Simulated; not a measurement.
# CCSD/cc-pVDZ run of C2H7B (SMILES BCC)

Aim: the vertical singlet–triplet gap of C2H7B at CCSD/cc-pVDZ, from 2 runs. 

The calculation is run with an electronic-structure code.

47 further runs of the same task are left out: 47 set aside as unsound or not needed. Runs told in other sessions of the task aren't counted.

## 1. The system as given

C2H7B: 10 atoms, total charge 0, spin state singlet. SMILES: `BCC`. Geometry: relaxed at PBE0-D4/def2-TZVP.

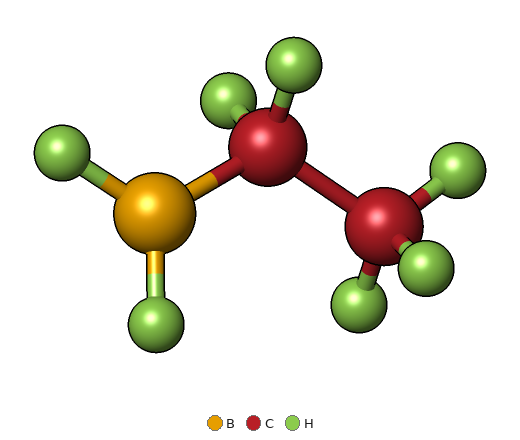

The structure, seen from a chosen angle (boron amber, carbon red, hydrogen green).

## 2. A single-point energy at CCSD/cc-pVDZ

input.yaml

```yaml
crystal:
  periodic: [false, false, false]
  atoms:
    - symbol: B
      position_ang: [-0.923200, 0.854800, -0.729500]
    - symbol: C
      position_ang: [0.421700, 0.293700, -0.199000]
    - symbol: C
      position_ang: [0.384700, -0.913600, 0.727600]
    - symbol: H
      position_ang: [-1.979600, 0.366600, -0.436300]
    - symbol: H
      position_ang: [-0.919600, 1.807100, -1.458300]
    - symbol: H
      position_ang: [0.950700, 1.138100, 0.271400]
    - symbol: H
      position_ang: [1.046800, 0.094100, -1.084500]
    - symbol: H
      position_ang: [1.384300, -1.226700, 1.039300]
    - symbol: H
      position_ang: [-0.190300, -0.697600, 1.631400]
    - symbol: H
      position_ang: [-0.092300, -1.767800, 0.240900]
basis:
  gaussian: {orbitals: cc-pVDZ}
correlation: {method: ccsd, frozen_orbitals: {B: 1, C: 1, H: 0}}
accuracy: high
scf: {omitted_lower_state_checks: [cluster_reference, increment]}
```

Started as:

```bash
$ dft run input.yaml --threads 1 --pin off --max-ram 2610MiB --events-out events.jsonl --progress --plain --runs-dir runs
```

What it wrote:

```text
Warning: RAYON_NUM_THREADS=1 ignored (pool sized by the plan → 1); use --threads N
Functional definition: HF
  name "HF"
  exchange = exact_x
  correlation = 0
these checks for a lower state are left out or cut short: cluster_reference, increment
1881 factors; integrals over basis functions are off by at most 3.1e-9 eV
mean field evaluation 1: about -2841.1078 eV, gradient 2.5e1 eV
mean field evaluation 2: about -2841.1083 eV, gradient 2.5e1 eV
mean field evaluation 4: about -2843.0410 eV, gradient 2.7e0 eV
mean field evaluation 8: about -2843.0684 eV, gradient 3.9e-3 eV
mean field -2843.06843767 eV, -104.4808379834 hartree, gradient 9.2e-9 eV, S^2 0.000000; 0 other end points of the search recorded, 0 dependent functions left out
3 core orbitals not correlated: weight in the atoms' cores, before any rotation towards them, 1.000 or more for the frozen orbitals, at most 0.000 for the correlated occupied ones
reference -2843.06843767 eV, -104.4808379834 hartree; 9, 9 occupied and 65, 65 virtual orbitals, 1881 factors
second order -10.25226616 eV of doubles, -0.00000000 eV of singles
cycle   1  -11.22861372 eV  change   -9.8e-1 eV  update   6.7e-2
cycle   2  -11.57597413 eV  change   -3.5e-1 eV  update   2.0e-2
cycle   3  -11.60359602 eV  change   -2.8e-2 eV  update   5.6e-3
cycle   4  -11.60344119 eV  change    1.5e-4 eV  update   1.7e-3
cycle   5  -11.60346240 eV  change   -2.1e-5 eV  update   5.9e-4
cycle   6  -11.60335017 eV  change    1.1e-4 eV  update   2.0e-4
cycle   7  -11.60331904 eV  change    3.1e-5 eV  update   6.0e-5
cycle   8  -11.60331197 eV  change    7.1e-6 eV  update   2.1e-5
cycle   9  -11.60330427 eV  change    7.7e-6 eV  update   5.6e-6
cycle  10  -11.60330202 eV  change    2.2e-6 eV  update   1.4e-6
cycle  11  -11.60330264 eV  change   -6.2e-7 eV  update   3.9e-7
cycle  12  -11.60330284 eV  change   -2.0e-7 eV  update   1.4e-7
cycle  13  -11.60330295 eV  change   -1.1e-7 eV  update   4.9e-8
cycle  14  -11.60330297 eV  change   -1.9e-8 eV  update   2.5e-8
cycle  15  -11.60330297 eV  change   -4.5e-9 eV  update   1.8e-8
cycle  16  -11.60330299 eV  change   -1.8e-8 eV  update   1.1e-7
cycle  17  -11.60330301 eV  change   -2.5e-8 eV  update   2.4e-8
cycle  18  -11.60330302 eV  change   -5.5e-9 eV  update   5.7e-9
cycle  19  -11.60330302 eV  change  -4.5e-10 eV  update   1.8e-9
Total energy: -2854.67174069 eV, -104.9072515044 hartree
Checks for a lower state left out: cluster_reference, increment
```

Run time: 7.5 s. Hardware: 1 thread of Arm Neoverse V1, shared host; peak memory 0.41 GiB.

## 3. The triplet, same level

molecule.yaml

```yaml
crystal:
  periodic: [false, false, false]
  atoms:
    - symbol: B
      position_ang: [-0.923200, 0.854800, -0.729500]
    - symbol: C
      position_ang: [0.421700, 0.293700, -0.199000]
    - symbol: C
      position_ang: [0.384700, -0.913600, 0.727600]
    - symbol: H
      position_ang: [-1.979600, 0.366600, -0.436300]
    - symbol: H
      position_ang: [-0.919600, 1.807100, -1.458300]
    - symbol: H
      position_ang: [0.950700, 1.138100, 0.271400]
    - symbol: H
      position_ang: [1.046800, 0.094100, -1.084500]
    - symbol: H
      position_ang: [1.384300, -1.226700, 1.039300]
    - symbol: H
      position_ang: [-0.190300, -0.697600, 1.631400]
    - symbol: H
      position_ang: [-0.092300, -1.767800, 0.240900]
basis:
  gaussian:
    orbitals: cc-pVDZ
magnetization:
  spin_polarized: true
  initial_magnetization: 2
correlation:
  method: ccsd
  frozen_orbitals: {B: 1, C: 1, H: 0}
accuracy: high
scf:
  omitted_lower_state_checks: [cluster_reference, increment]
```

Started as:

```bash
$ dft run molecule.yaml --threads 1 --pin off --max-ram 2610MiB --events-out events.jsonl --progress --plain --runs-dir runs
```

What it wrote:

```text
Warning: RAYON_NUM_THREADS=1 ignored (pool sized by the plan → 1); use --threads N
[... 4 set-up lines as earlier in the session ...]
these checks for a lower state are left out or cut short: cluster_reference, increment
1881 factors; integrals over basis functions are off by at most 3.1e-9 eV
mean field evaluation 1: about -2835.0526 eV, gradient 1.6e1 eV
mean field evaluation 2: about -2835.1663 eV, gradient 1.6e1 eV
mean field evaluation 4: about -2837.3706 eV, gradient 2.5e0 eV
mean field evaluation 8: about -2837.5045 eV, gradient 3.6e-1 eV
mean field evaluation 16: about -2837.5815 eV, gradient 2.1e0 eV
mean field evaluation 32: about -2836.6542 eV, gradient 8.0e0 eV
mean field -2837.63270411 eV, -104.2810784594 hartree, gradient 3.0e-8 eV, S^2 2.012473; 4 other end points of the search recorded, 0 dependent functions left out
3 core orbitals not correlated: weight in the atoms' cores, before any rotation towards them, 1.000 or more for the frozen orbitals, at most 0.000 for the correlated occupied ones
reference -2837.63270411 eV, -104.2810784594 hartree; 10, 8 occupied and 64, 66 virtual orbitals, 1881 factors
second order -9.97808922 eV of doubles, -0.00000000 eV of singles
cycle   1  -11.00039825 eV  change    -1.0e0 eV  update   8.2e-2
cycle   2  -11.39901519 eV  change   -4.0e-1 eV  update   3.1e-2
cycle   3  -11.46077998 eV  change   -6.2e-2 eV  update   1.8e-2
cycle   4  -11.46431408 eV  change   -3.5e-3 eV  update   1.1e-2
cycle   5  -11.46577240 eV  change   -1.5e-3 eV  update   5.9e-3
cycle   6  -11.46650863 eV  change   -7.4e-4 eV  update   4.4e-3
cycle   7  -11.46720163 eV  change   -6.9e-4 eV  update   4.1e-3
cycle   8  -11.46811898 eV  change   -9.2e-4 eV  update   3.9e-3
cycle   9  -11.46962439 eV  change   -1.5e-3 eV  update   3.8e-3
cycle  10  -11.46960680 eV  change    1.8e-5 eV  update   3.5e-3
cycle  11  -11.47235712 eV  change   -2.8e-3 eV  update   3.4e-3
cycle  12  -11.49271618 eV  change   -2.0e-2 eV  update   3.0e-3
cycle  13  -11.49371906 eV  change   -1.0e-3 eV  update   3.5e-3
cycle  14  -11.49557426 eV  change   -1.9e-3 eV  update   3.5e-3
cycle  15  -11.49186103 eV  change    3.7e-3 eV  update   3.4e-3
cycle  16  -11.49220573 eV  change   -3.4e-4 eV  update   3.1e-3
cycle  17  -11.48431541 eV  change    7.9e-3 eV  update   2.5e-3
cycle  18  -11.48650680 eV  change   -2.2e-3 eV  update   7.9e-4
cycle  19  -11.48709901 eV  change   -5.9e-4 eV  update   2.3e-4
cycle  20  -11.48691589 eV  change    1.8e-4 eV  update   1.3e-4
cycle  21  -11.48700989 eV  change   -9.4e-5 eV  update   8.8e-5
cycle  22  -11.48700525 eV  change    4.6e-6 eV  update   1.8e-5
cycle  23  -11.48701754 eV  change   -1.2e-5 eV  update   8.9e-6
cycle  24  -11.48702166 eV  change   -4.1e-6 eV  update   3.7e-6
cycle  25  -11.48702348 eV  change   -1.8e-6 eV  update   1.3e-6
cycle  26  -11.48702367 eV  change   -1.9e-7 eV  update   6.0e-7
cycle  27  -11.48702451 eV  change   -8.3e-7 eV  update   3.6e-7
cycle  28  -11.48702482 eV  change   -3.1e-7 eV  update   1.8e-7
cycle  29  -11.48702489 eV  change   -6.9e-8 eV  update   1.1e-7
cycle  30  -11.48702490 eV  change   -1.0e-8 eV  update   7.2e-8
cycle  31  -11.48702486 eV  change    3.6e-8 eV  update   4.2e-8
cycle  32  -11.48702484 eV  change    2.4e-8 eV  update   2.0e-8
cycle  33  -11.48702482 eV  change    1.6e-8 eV  update   9.6e-9
cycle  34  -11.48702481 eV  change    9.9e-9 eV  update   5.1e-9
cycle  35  -11.48702481 eV  change  -2.9e-10 eV  update   2.2e-9
Total energy: -2849.11972892 eV, -104.7032188349 hartree
Checks for a lower state left out: cluster_reference, increment
```

Wall time 44 s (1 thread of Arm Neoverse V1, shared host); peak memory 0.76 GiB.

## 4. Results

At CCSD/cc-pVDZ, 3 core orbitals frozen:

| quantity | value |
| --- | --- |
| singlet: total energy | -104.90725 Eh |
| singlet: correlation energy (3 core orbitals frozen) | -426.4 mEh |
| singlet: T1 diagnostic | 0.008 |
| triplet: total energy | -104.70322 Eh |
| triplet: correlation energy (3 core orbitals frozen) | -422.1 mEh |
| triplet: ⟨S²⟩ of the reference determinant | 2.012 |
| triplet: T1 diagnostic | 0.071 |
| vertical energy of the triplet above the singlet | 5.552 eV |

**Reading.** At this shape the triplet lies 5.55 eV (128 kcal/mol) above the singlet. The T1 diagnostic (triplet) of 0.071 is above the customary mark for such species, so a single reference may not serve.
